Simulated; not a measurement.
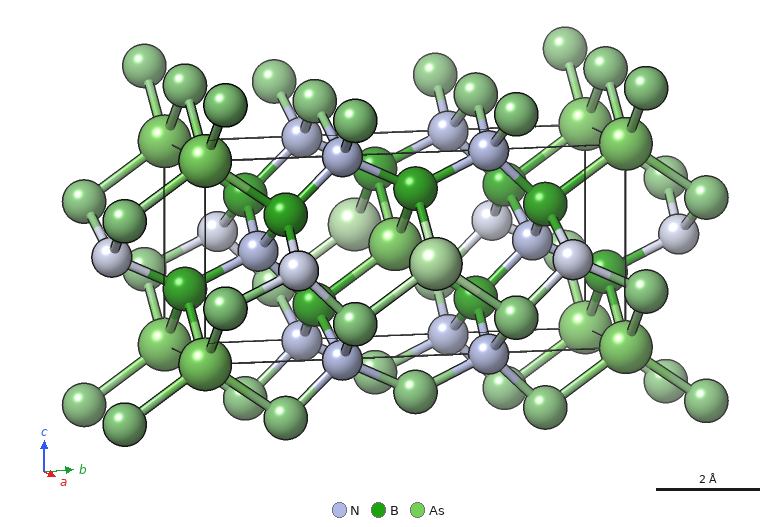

A ball-and-stick picture of a crystal structure, seen slightly off an axis. One conventional unit cell is framed, with atoms on its boundary repeated. Atoms of adjacent cells appear where they bond to atoms in the box, in fainter colours.

B₃AsN₂, space group Imm2 (No. 44), a = 2.853 Å, b = 8.582 Å, c = 4.025 Å, α = 90.00°, β = 90.00°, γ = 90.00°. Origin of the cell: a structure type filled with these elements by a generator (whether the compound takes this form wasn't checked). Earlier steps of the study may have refined or changed the cell and positions. An electronic-structure calculation with the program was run on it.

This one geometry was computed with an electronic-structure code (DFT, plane waves, PAW) at five levels of theory: r2SCAN, HSE06, PBE0, PBE and PBE with spin-orbit coupling. It was relaxed beforehand with r2SCAN.

### Which level gives the highest pressure at this volume, and what does that say about its equilibrium volume?

Highest: PBE (2.8 GPa) and PBE with spin-orbit coupling (2.8 GPa), which points to the largest equilibrium volume. Lowest, with the smallest volume: HSE06 (-3.2 GPa) and PBE0 (-3.2 GPa). Levels within 0.5 GPa of each other can't be told apart.

### How does the band gap change with the level of theory?

PBE: a gap of 0.15 eV, direct; PBE with spin-orbit coupling: a gap of 0.15 eV, direct; r2SCAN: a gap of 0.39 eV, direct; HSE06: a gap of 0.93 eV, direct; PBE0: a gap of 1.65 eV, direct.

### Collect the results in a table.

| level | cutoff (eV) | k-mesh of the run's cell | gap (eV) | pressure (GPa) |
| --- | --- | --- | --- | --- |
| r2SCAN | 500 | 10×10×10 | 0.39 | 0.0 |
| HSE06 | 420 | 6×6×6 | 0.93 | -3.2 |
| PBE0 | 420 | 6×6×6 | 1.65 | -3.2 |
| PBE | 420 | 10×10×10 | 0.15 | 2.8 |
| PBE with spin-orbit coupling | 420 | 10×10×10 | 0.15 | 2.8 |

Gaps are taken on the k-mesh, the band path or extra points of each run.

Run times: 5 timed runs behind this (inputs of 6 atoms) took 8 to 91 s of wall time each (median 36 s), on 4 threads of Arm Neoverse V2. Of these: PBE band structure, 8 s; r2SCAN single point, 15 s; PBE0 single point, 87 s; HSE06 single point, 91 s. Launch command: `dft run input.yaml --threads 4 --pin off --max-ram 6451MiB --backend cpu --events-out ev --progress --plain --runs-dir out`. Each time covers all that its run computed. The hosts were shared, and the program was a development build.
